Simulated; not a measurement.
## Stack of F-AlN-H chair under W2COS MXene, unshifted in a perpendicular field

Aim: how the stack of F-AlN-H chair under W2COS MXene, unshifted screens a field along its normal, and what the field does to its bands. A positive field points along +c.

Calculated with an electronic-structure code; plane-wave DFT, PBE-D3(BJ), built-in PAW, in the first sound run; inputs show where later runs differ.

## (1) The structure

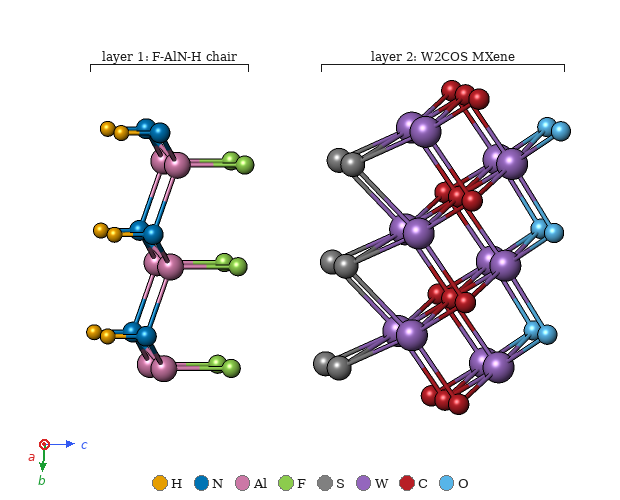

The starting structure, seen from the side, with the c axis across the page (hydrogen orange, nitrogen blue, aluminium pink, fluorine green, sulfur grey, tungsten purple, carbon red, oxygen blue). 2×3×1 cells are drawn. Some periodic images of atoms are drawn too.

The cell holds 9 atoms: 1 H, 1 N, 1 Al, 1 F, 1 S, 2 W, 1 C and 1 O. Its edges and angles: a = 3.147 Å, b = 3.147 Å, c = 54.207 Å, α = 90.0°, β = 90.0°, γ = 120.0°. Regions: layer 1: F-AlN-H chair, 4 atoms (1 H, 1 N, 1 Al and 1 F); layer 2: W2COS MXene, 5 atoms (1 S, 2 W, 1 C and 1 O). Vacuum lies along c.

## (2) Relaxing the slab

The starting cell is a guess, so the in-plane lattice and the atoms are relaxed first, with the slab cut off from its images along the normal.

input.yaml reads:

```yaml
crystal:
  lattice:
    - [3.146704, 0.0, 0.0]
    - [-1.573352, 2.7251256022, 0.0]
    - [0.0, 0.0, 54.2072382421]
  atoms:
    - { symbol: H, position: [0.6666666667, 0.3333333333, 0.3929364544] }
    - { symbol: "N", position: [0.6666666667, 0.3333333333, 0.4117531297] }
    - { symbol: Al, position: [0.3333333333, 0.6666666667, 0.4235596711] }
    - { symbol: F, position: [0.3333333333, 0.6666666667, 0.4563966142] }
    - { symbol: S, position: [0.3333333333, 0.6666666667, 0.5089726187] }
    - { symbol: W, position: [0.6666666667, 0.3333333333, 0.5411055916] }
    - { symbol: C, position: [0.0, 0.0, 0.5638553714] }
    - { symbol: W, position: [0.3333333333, 0.6666666667, 0.5866051511] }
    - { symbol: O, position: [0.6666666667, 0.3333333333, 0.6070635456] }
  periodic: [true, true, false]
kpoints:
  mp_grid: { grid: [12, 12, 1] }
hamiltonian:
  xc: pbe
  dispersion: d3bj
scf:
  occupations: { method: fermi_dirac, width: 0.05 }
  convergence: { dr2_threshold: 1.0e-09 }
relax:
  f_tol: 0.004
  max_steps: 90
  cell: {}
output:
  write_potential: true
  write_density: true
  volumetric_format: npy
```

Run with:

```console
dft run input.yaml --threads 4 --pin off --max-ram 6144MiB --backend cpu --events-out ev --progress --plain --runs-dir out
```

Numbers of over 12 decimals in the logs are rounded to 6 here.

The program printed:

```text
Warning: relax.cell: scf.convergence.dr2_threshold = 1e-9 eV is looser than the 1.92772015566e-10 eV advised for a relaxation that steers and ends on the stress (1e-10 eV for each atom of the cell: 9, times the square of relax.cell.stress_2d_tol = 0.05 N/m over 21.6 Å (the atoms' height at the walk's start and 5 Å past either face), 2.314e-2 GPa, over a crystal's default 0.05). What an SCF threshold leaves in a stress goes as its square root, and in the free energy as the threshold itself, and one threshold admits the most on a small cell: [figures from the program's tests cut] Set scf.convergence.dr2_threshold to 1.92772015566e-10 eV or tighter. [rest of the remark cut]
Engine: dft, x86_64-unknown-linux-gnu
Pseudopotentials: kind: paw
Pseudopotential: H, paw, valence charge 1, recommended cutoff 420 eV (normal), H.paw
Pseudopotential: N, paw, valence charge 5, recommended cutoff 420 eV (normal), N.paw
Pseudopotential: Al, paw, valence charge 3, recommended cutoff 420 eV (normal), Al.paw
Pseudopotential: F, paw, valence charge 7, recommended cutoff 420 eV (normal), F.paw
Pseudopotential: S, paw, valence charge 6, recommended cutoff 420 eV (normal), S.paw
Pseudopotential: W, paw, valence charge 14, recommended cutoff 420 eV (normal), W.paw
Pseudopotential: C, paw, valence charge 4, recommended cutoff 420 eV (normal), C.paw
Pseudopotential: O, paw, valence charge 6, recommended cutoff 420 eV (normal), O.paw
Functional definition: PBE
  parameter kappa = 0.804
  parameter beta = 0.066725
  exchange = pbe_x(kappa = kappa, mu = beta*pi^2/3)
  correlation = pbe_c(beta = beta)
Crystal: 9 atoms, lattice volume = 464.836 Å³
Basis set: ecut = 420 eV, 9001 PW (Γ), exchange–correlation on 48×48×750 points (8 copies of the dense FFT grid, shifted against one another)
Bands: 39, of which v1, the nominal top of the filled ones, is band 30 counted from 1 (29 counted from 0)
Symmetry: 6 space group operations
Space group: P3m1 (ITA 156), of the structure as read, at distance tolerance 7.7e-5 Å
k-points: 19 of 144 (time reversal used)
Non-local potential: H, projectors of the file, l = 0: 2, l = 1: 1
Non-local potential: N, projectors of the file, l = 0: 2, l = 1: 2, l = 2: 1
Non-local potential: Al, projectors of the file, l = 0: 2, l = 1: 2, l = 2: 1
Non-local potential: F, projectors of the file, l = 0: 2, l = 1: 2, l = 2: 1
Non-local potential: S, projectors of the file, l = 0: 2, l = 1: 2, l = 2: 2
Non-local potential: W, projectors of the file, l = 0: 3, l = 1: 2, l = 2: 2, l = 3: 1
Non-local potential: C, projectors of the file, l = 0: 2, l = 1: 2, l = 2: 1
Non-local potential: O, projectors of the file, l = 0: 2, l = 1: 2, l = 2: 1
PAW form: soft (Blöchl's): semilocal exchange-correlation on the pseudo side does not see the compensation charge
PAW one-centre angular grid: H, 110 points (default); XC on 64 Gauss nodes
PAW one-centre angular grid: N, 110 points (default); XC on 64 Gauss nodes
PAW one-centre angular grid: Al, 110 points (default); XC on 64 Gauss nodes
PAW one-centre angular grid: F, 110 points (default); XC on 64 Gauss nodes
PAW one-centre angular grid: S, 110 points (default); XC on 64 Gauss nodes
PAW one-centre angular grid: W, 590 points (default); XC on 64 Gauss nodes
PAW one-centre angular grid: C, 110 points (default); XC on 64 Gauss nodes
PAW one-centre angular grid: O, 110 points (default); XC on 64 Gauss nodes
Initial density: superposition of atomic densities (neutral atoms: chi_scale 0, normalization atom), corrected by the library's trained network
Initial wavefunctions: pseudopotential atomic-orbital guess
Functional: x = pbe(κ = 0.804, μ = 0.219515), c = pbe(β = 0.066725)
SCF iter   1: F=—  HF=-24240.945617 eV  |F-HF|=—  |Δ(HF+E_count)|=         —  Δρ=4.54e-3  dr2=1.89e0  ethr=1.77e-3  ⟨swp⟩=19.1  Hψ=5896  notcnv=0  defer=8
preconditioner: auto → LDOS  [metal: Δε(μ)=0.006 eV  Ē_g=9.874 eV  σ=0.050 eV  W_gap=0.03  n_scr=32 (ndim 8)  ℏωp=11.4 eV  f_vac=0.740  D(μ)=2.94/eV (n_scr^D=18)  β→1.0]
SCF iter   2: F=—  HF=-24268.083478 eV  |F-HF|=—  |Δ(HF+E_count)|=    2.71e1  Δρ=6.85e-2  dr2=5.95e3  ethr=1.77e-3  ⟨swp⟩=18.7  Hψ=5695  notcnv=0  defer=55  recentre
SCF iter   3: F=—  HF=-24240.917715 eV  |F-HF|=—  |Δ(HF+E_count)|=    2.72e1  Δρ=2.95e-3  dr2=9.48e-1  ethr=1.77e-3  ⟨swp⟩=8.2  Hψ=2890  notcnv=0  defer=20
SCF iter   4: F=—  HF=-24240.904316 eV  |F-HF|=—  |Δ(HF+E_count)|=   1.34e-2  Δρ=2.58e-3  dr2=8.82e-1  ethr=1.58e-3  ⟨swp⟩=2.5  Hψ=989  notcnv=0  defer=26
SCF iter   5: F=—  HF=-24240.890413 eV  |F-HF|=—  |Δ(HF+E_count)|=   1.39e-2  Δρ=2.52e-3  dr2=7.53e-1  ethr=1.47e-3  ⟨swp⟩=1.8  Hψ=834  notcnv=0  defer=26
SCF iter   6: F=—  HF=-24240.857712 eV  |F-HF|=—  |Δ(HF+E_count)|=   3.27e-2  Δρ=2.41e-3  dr2=1.06e-1  ethr=1.26e-3  ⟨swp⟩=3.2  Hψ=974  notcnv=0  defer=32
SCF iter   7: F=—  HF=-24240.861018 eV  |F-HF|=—  |Δ(HF+E_count)|=   3.31e-3  Δρ=1.57e-3  dr2=6.23e-2  ethr=1.76e-4  ⟨swp⟩=6.8  Hψ=1660  notcnv=0  defer=33
SCF iter   8: F=—  HF=-24240.867890 eV  |F-HF|=—  |Δ(HF+E_count)|=   6.87e-3  Δρ=1.07e-3  dr2=3.19e-1  ethr=1.04e-4  ⟨swp⟩=5.1  Hψ=1389  notcnv=0  defer=31  recentre
SCF iter   9: F=—  HF=-24240.860772 eV  |F-HF|=—  |Δ(HF+E_count)|=   7.12e-3  Δρ=9.48e-4  dr2=4.45e-2  ethr=1.04e-4  ⟨swp⟩=4.2  Hψ=1213  notcnv=0  defer=32
SCF iter  10: F=—  HF=-24240.850433 eV  |F-HF|=—  |Δ(HF+E_count)|=   1.03e-2  Δρ=5.76e-4  dr2=1.30e-2  ethr=7.42e-5  ⟨swp⟩=4.3  Hψ=1237  notcnv=0  defer=34
SCF iter  11: F=—  HF=-24240.848369 eV  |F-HF|=—  |Δ(HF+E_count)|=   2.06e-3  Δρ=3.00e-4  dr2=3.64e-2  ethr=2.17e-5  ⟨swp⟩=4.2  Hψ=1236  notcnv=0  defer=36  recentre
SCF iter  12: F=—  HF=-24240.848451 eV  |F-HF|=—  |Δ(HF+E_count)|=   8.21e-5  Δρ=2.49e-4  dr2=1.70e-2  ethr=2.17e-5  ⟨swp⟩=2.8  Hψ=853  notcnv=0  defer=33
SCF iter  13: F=—  HF=-24240.848403 eV  |F-HF|=—  |Δ(HF+E_count)|=   4.83e-5  Δρ=1.79e-4  dr2=1.36e-2  ethr=2.17e-5  ⟨swp⟩=2.2  Hψ=898  notcnv=0  defer=30
SCF iter  14: F=—  HF=-24240.848168 eV  |F-HF|=—  |Δ(HF+E_count)|=   2.35e-4  Δρ=1.18e-4  dr2=5.95e-3  ethr=2.17e-5  ⟨swp⟩=2.3  Hψ=787  notcnv=0  defer=32
SCF iter  15: F=—  HF=-24240.848016 eV  |F-HF|=—  |Δ(HF+E_count)|=   1.52e-4  Δρ=5.92e-5  dr2=1.13e-3  ethr=9.91e-6  ⟨swp⟩=1.8  Hψ=774  notcnv=0  defer=31
SCF iter  16: F=—  HF=-24240.847988 eV  |F-HF|=—  |Δ(HF+E_count)|=   2.83e-5  Δρ=1.33e-5  dr2=5.81e-6  ethr=1.88e-6  ⟨swp⟩=1.8  Hψ=871  notcnv=0  defer=29
SCF iter  17: F=—  HF=-24240.848093 eV  |F-HF|=—  |Δ(HF+E_count)|=   1.06e-4  Δρ=1.85e-5  dr2=3.00e-6  ethr=9.68e-9  ⟨swp⟩=3.9  Hψ=1683  notcnv=0  defer=30
[...]
preconditioner: auto → LDOS  [metal: Δε(μ)=0.084 eV  Ē_g=9.664 eV  σ=0.050 eV  W_gap=0.37  n_scr=32 (ndim 8)  ℏωp=11.1 eV  f_vac=0.746  D(μ)=1.00/eV (n_scr^D=10)  β→1.0]
SCF iter   2: F=—  HF=-24241.547600 eV  |F-HF|=—  |Δ(HF+E_count)|=   5.32e-4  Δρ=1.62e-5  dr2=1.26e-6  ethr=8.65e-9  ⟨swp⟩=4.1  Hψ=1745  notcnv=0
SCF iter   3: F=—  HF=-24241.547582 eV  |F-HF|=—  |Δ(HF+E_count)|=   1.74e-5  Δρ=9.04e-6  dr2=6.79e-7  ethr=2.10e-9  ⟨swp⟩=3.3  Hψ=1488  notcnv=0
SCF iter   4: F=—  HF=-24241.547571 eV  |F-HF|=—  |Δ(HF+E_count)|=   1.18e-5  Δρ=3.39e-6  dr2=2.71e-7  ethr=1.13e-9  ⟨swp⟩=2.9  Hψ=1239  notcnv=0
SCF iter   5: F=—  HF=-24241.547589 eV  |F-HF|=—  |Δ(HF+E_count)|=   1.88e-5  Δρ=2.01e-6  dr2=2.95e-7  ethr=4.51e-10  ⟨swp⟩=2.2  Hψ=883  notcnv=0
SCF iter   6: F=—  HF=-24241.547597 eV  |F-HF|=—  |Δ(HF+E_count)|=   7.16e-6  Δρ=1.49e-6  dr2=1.55e-7  ethr=4.51e-10  ⟨swp⟩=1.7  Hψ=807  notcnv=0
SCF iter   7: F=—  HF=-24241.547599 eV  |F-HF|=—  |Δ(HF+E_count)|=   2.62e-6  Δρ=9.95e-7  dr2=5.02e-8  ethr=2.59e-10  ⟨swp⟩=1.8  Hψ=867  notcnv=0
SCF iter   8: F=—  HF=-24241.547599 eV  |F-HF|=—  |Δ(HF+E_count)|=   1.09e-7  Δρ=4.81e-7  dr2=4.81e-9  ethr=8.37e-11  ⟨swp⟩=2.0  Hψ=855  notcnv=0
SCF iter   9: F=—  HF=-24241.547600 eV  |F-HF|=—  |Δ(HF+E_count)|=   1.61e-7  Δρ=2.59e-7  dr2=2.07e-9  ethr=8.02e-12  ⟨swp⟩=3.2  Hψ=1147  notcnv=0
SCF iter  10: F=—  HF=-24241.547600 eV  |F-HF|=—  |Δ(HF+E_count)|=   2.47e-8  Δρ=1.22e-7  dr2=1.10e-9  ethr=1.67e-12  ⟨swp⟩=19.5  Hψ=6845  notcnv=0
iter 11 met the thresholds in force, and the SCF goes on: an eigenvalue changes by 2.19 meV, over its tolerance of 1.33 meV (output.eigenvalues, Limitations)
SCF iter  11: F=-24241.547600 eV  HF=-24241.547600 eV  |F-HF|=2.84e-8  |Δ(HF+E_count)|=  4.51e-10  Δρ=1.29e-7  dr2=8.02e-10  ethr=1.67e-12  ⟨swp⟩=12.5  Hψ=5443  notcnv=0
SCF iter  12: F=-24241.547600 eV  HF=-24241.547600 eV  |F-HF|=3.43e-8  |Δ(HF+E_count)|=   7.34e-9  Δρ=1.88e-7  dr2=2.05e-9  ethr=1.34e-12  ⟨swp⟩=2.3  Hψ=966  notcnv=0  recentre
iter 13 met the thresholds in force, and the SCF goes on: an eigenvalue changes by 2.33 meV, over its tolerance of 1.12 meV (output.eigenvalues, Limitations)
SCF iter  13: F=-24241.547600 eV  HF=-24241.547600 eV  |F-HF|=3.32e-8  |Δ(HF+E_count)|=   2.63e-9  Δρ=6.12e-8  dr2=1.21e-10  ethr=1.34e-12  ⟨swp⟩=10.5  Hψ=5547  notcnv=0
Mixer restart at iter 13: flushing history
SCF iter  14: F=-24241.547599 eV  HF=-24241.547600 eV  |F-HF|=1.62e-7  |Δ(HF+E_count)|=   3.66e-8  Δρ=6.56e-7  dr2=1.66e-7  ethr=1.00e-12  ⟨swp⟩=2.3  Hψ=1075  notcnv=0  κ⁻¹=1.0e0(r=1)
SCF iter  15: F=-24241.547600 eV  HF=-24241.547600 eV  |F-HF|=3.54e-9  |Δ(HF+E_count)|=   3.21e-9  Δρ=2.78e-7  dr2=3.69e-9  ethr=1.00e-12  ⟨swp⟩=2.4  Hψ=1076  notcnv=0  κ⁻¹=2.5e-3(r=2)
SCF iter  16: F=-24241.547600 eV  HF=-24241.547600 eV  |F-HF|=1.51e-9  |Δ(HF+E_count)|=  4.00e-11  Δρ=1.72e-7  dr2=1.70e-9  ethr=1.00e-12  ⟨swp⟩=3.1  Hψ=1163  notcnv=0  κ⁻¹=4.1e-4(r=3)
SCF iter  17: F=-24241.547600 eV  HF=-24241.547600 eV  |F-HF|=3.17e-10  |Δ(HF+E_count)|=  3.64e-11  Δρ=5.96e-8  dr2=1.63e-10  ethr=1.00e-12  ⟨swp⟩=14.1  Hψ=6030  notcnv=0
SCF 9 converged in 17 iterations: F = -24241.547600 eV  dr2 = 1.63e-10
relax step   9: F+E_penalty+E_count = -24241.54759955 eV  Δ(F+E_penalty+E_count) = -1.078e-3 eV  max|allowed force component| = 1.515e-3 eV/Å  Δτ_max = 0.0000 Å  P = +0.013 N/m  Ω = 466.424 Å³  fix = [c, alpha, beta]  reactions: c +0.000 N/m  stress off target by 1.27e-2 N/m on what of the cell is left free  SCF on the basis re-selected at this cell (its energy is not comparable with the rows above)  (17 SCF iters)
basis re-selected at this cell: Δ(F+E_penalty+E_count) = -1.078e-3 eV, ΔP = +0.020 N/m vs the last step (what re-selecting the basis moved, of the pressure what is left beyond the Pulay correction that the steps carried, after the strain that the cell walked since its last selection, with what the two solves' SCF thresholds leave and, on support functions, any second-order correction that the steps lacked; it is no m [...]
WARN: The output density's exchange-correlation potential varies sharply where the density is thin. Do not read a vacuum level from v_tot or v_xc, or from such a field of the output density. On a cell that repeats whose density bears no net charge and no dipole along the vacuum's axis use v_es (v_loc + v_h of the components); under efield.dipole_correction with no amplitude use v_es + v_field, which holds any externa [...]
SCF converged after 17 iterations
an eigenvalue changed by more than its tolerance at an iteration that met the thresholds in force, so the SCF went on 2 times, its first undamped step at iteration 13: the last check found none over its tolerance
Free energy (F): -24241.547600 eV
Harris-Foulkes:  -24241.547600 eV  (|F-HF|=3.17e-10)
Internal energy: -24241.538503 eV  (E = F + TS)
E sigma→0 (E₀):  -24241.543051 eV
Entropy (-TS):   -0.009097 eV (-1.011 meV/atom)
Fermi energy:    -3.874199 eV
--- Per-component energies (eV) ---
  E_band       = -1363.858301
  E_kinetic    = 1654.371258
  E_local      = -369766.500726  (includes V_loc(G=0)·N_el)
  E_nonlocal   = 233.419027
  E_hartree    = 183921.153263
  E_xc         = -943.740606
  E_vxc        = -940.803273  (∫ρ·V_xc dr)
  E_paw        = -18778.109643  (= ΣΔE_a)
  E_vpaw       = -386.651032  (= ΣTr[D̂ρ^β])
  E_aug_tail   = 0.003173  (compensation charges beyond the density's cutoff)
  E_ewald      = 179439.773891
  E_disp       = -1.908140  (pairwise vdW)
  E_smearing   = -0.009097  (= −TS)
  E_closure    = -0.000000  (closes the sum)
  Σ components = -24241.547600   (vs F -24241.547600, Δ=0.00e0)
--- Forces (eV/Å), atoms counted from 1 ---
  atom   1  H      0.00000000    -0.00000000     0.00063742
  atom   2  N      0.00000000     0.00000000    -0.00142102
  atom   3  Al     0.00000000    -0.00000000     0.00075085
  atom   4  F     -0.00000000     0.00000000    -0.00010398
  atom   5  S      0.00000000    -0.00000000    -0.00040106
  atom   6  W      0.00000000     0.00000000    -0.00010620
  atom   7  C      0.00000000     0.00000000     0.00150817
  atom   8  W     -0.00000000     0.00000000    -0.00052657
  atom   9  O      0.00000000    -0.00000000    -0.00040335
  max |Σ_I F_I| component: 6.57e-5 eV/Å
--- 2D stress c σ (N/m, compression-positive) ---
        0.012714      -0.000000       0.000000
       -0.000000       0.012714       0.000000
        0.000000       0.000000       0.000000
  P = ½ c Tr σ = 0.0127 N/m
--- Band table (eV; the first three rows and the last of 19) ---
  k-point 0: bands = [... 26 lower, -6.4803, -6.4803, -5.1173, -5.1173, -4.9988, -4.0750, -3.2771, -3.2771, ... 5 higher]
  k-point 1: bands = [... 26 lower, -6.6428, -6.5216, -5.6209, -4.9325, -4.5201, -3.8873, -3.2121, -3.1417, ... 5 higher]
  k-point 2: bands = [... 26 lower, -6.7498, -6.5126, -6.1626, -4.7223, -4.0788, -3.4271, -3.1599, -2.6728, ... 5 higher]
  k-point 18: bands = [... 26 lower, -8.4212, -8.1234, -4.7240, -4.4987, -4.1739, -2.4293, -1.9236, -1.6281, ... 5 higher]
  the weakly bound empty levels are not read free of the cell's end (no_gap_told)
--- Relaxed structure (8 steps of the walk, 8 accepted, 1 SCFs on fresh bases) ---
  F+E_penalty+E_count = -24241.54759955 eV   max|allowed force component| = 1.515e-3 eV/Å   (the final SCF, on the basis selected at the relaxed cell)
  cell:  # Å, volume = 466.4236 Å³
    - [3.152073, 0, 0]
    - [-1.576037, 2.729775, 0]
    - [0, 0, 54.2072382421]
  atoms:
    - { symbol: H, position: [0.666667, 0.333333, 0.393853] }
    - { symbol: N, position: [0.666667, 0.333333, 0.412842] }
    - { symbol: Al, position: [0.333333, 0.666667, 0.424467] }
    - { symbol: F, position: [0.333333, 0.666667, 0.454863] }
    - { symbol: S, position: [0.333333, 0.666667, 0.512385] }
    - { symbol: W, position: [0.666667, 0.333333, 0.542811] }
    - { symbol: C, position: [0, 0, 0.563604] }
    - { symbol: W, position: [0.333333, 0.666667, 0.583392] }
    - { symbol: O, position: [0.666667, 0.333333, 0.604032] }
```

It took 2.9 min on 4 threads of Intel Xeon Platinum 8375C at 2.90GHz (Ice Lake), shared host; peak memory 1.2 GiB.

The steps of the relaxation:

```tsv
step	energy less that of the first step (eV)	largest force component (eV/Å)	volume (Å³)
1	0.0000	2.8685	464.84
2	-0.6157	1.8416	460.65
3	-0.6910	0.3881	466.51
4	-0.6947	0.3161	465.95
5	-0.6987	0.0468	466.27
6	-0.6987	0.0111	466.43
7	-0.6987	0.0042	466.39
8	-0.6987	0.0015	466.42
9*	-0.6998	0.0015	466.42
```

Relaxation steps marked * repeat the geometry before them on a plane-wave basis chosen anew for their cell, so energy and pressure can jump there.

Forces are held to the 6 operations that the run works with; a distortion that breaks them can't arise in this run.

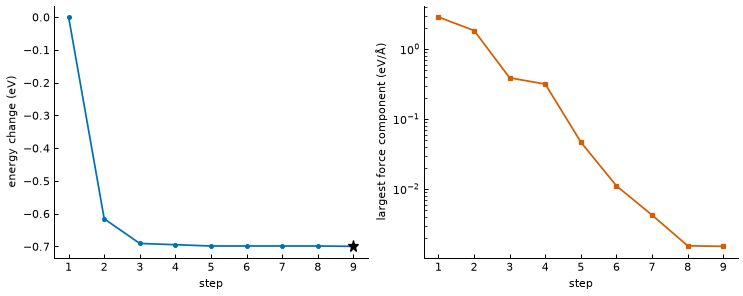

Energy and largest force along the relaxation. Stars mark steps on a basis chosen anew.

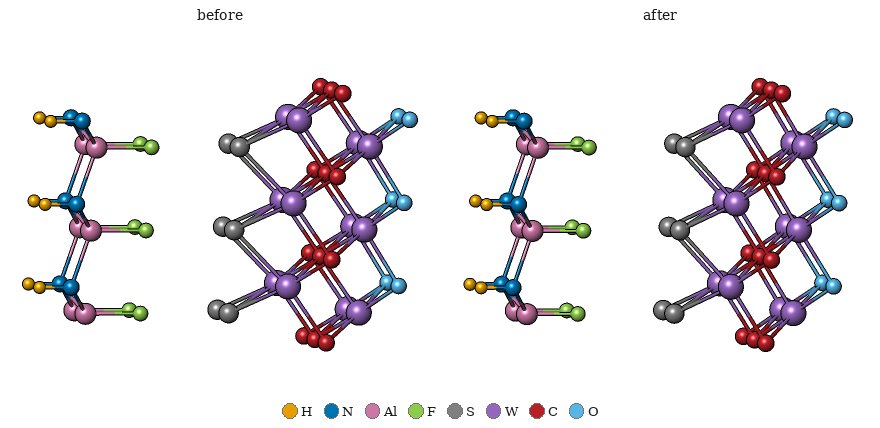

The structure before and after the relaxation, drawn at the same scale.

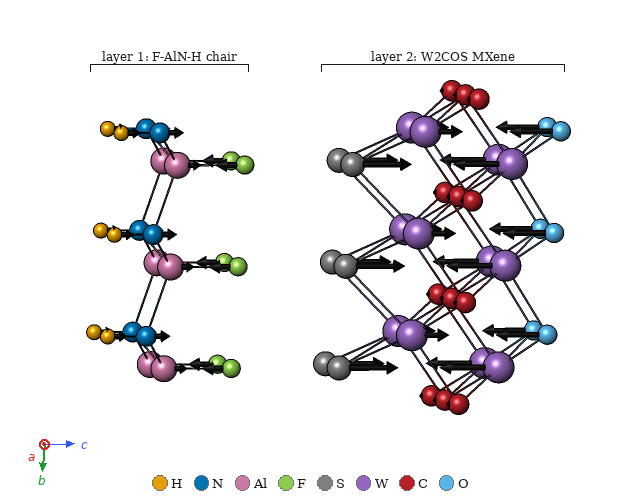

Displacements in the relaxation, exaggerated, measured against the changing cell; the longest in the cell stands for 0.18 Å. 2×3×1 cells are drawn. Some periodic images of atoms are drawn too.

```tsv
cell as run	before	after	change
a (Å)	3.147	3.152	+0.2 %
b (Å)	3.147	3.152	+0.2 %
```

The atoms that moved most (Å, along periodic axes as changes of fractional coordinates times the final cell, across vacuum about the mean position):

```tsv
atom	dx	dy	dz	length
S5	0.000	0.000	0.185	0.185
W8	0.000	0.000	-0.174	0.174
O9	0.000	0.000	-0.164	0.164
W6	0.000	0.000	0.092	0.092
F4	0.000	0.000	-0.083	0.083
N2	0.000	0.000	0.059	0.059
H1	0.000	0.000	0.050	0.050
Al3	0.000	0.000	0.049	0.049
```

Numbers from this step:

```yaml
energy_at_zero_smearing: -24241.5431 eV
```

The lattice constant a goes from 3.147 to 3.152 Å.

[end of part 1 of 4]

[Logs are printed without paths, hosts, clocks, repeated set-up lines and the standing remarks that a program may print on its own settings, such as how far it seeks lower states.]

[Hosts, paths, dates, database ids (printed as entryN), source tags and the programs' standing remarks are cut or masked in the printed files.]

[Maps of the electrostatic potential energy from the program leave out the sawtooth potential of an applied field or a dipole correction, so their vacuum need not be flat; planar profiles and work functions include it.]
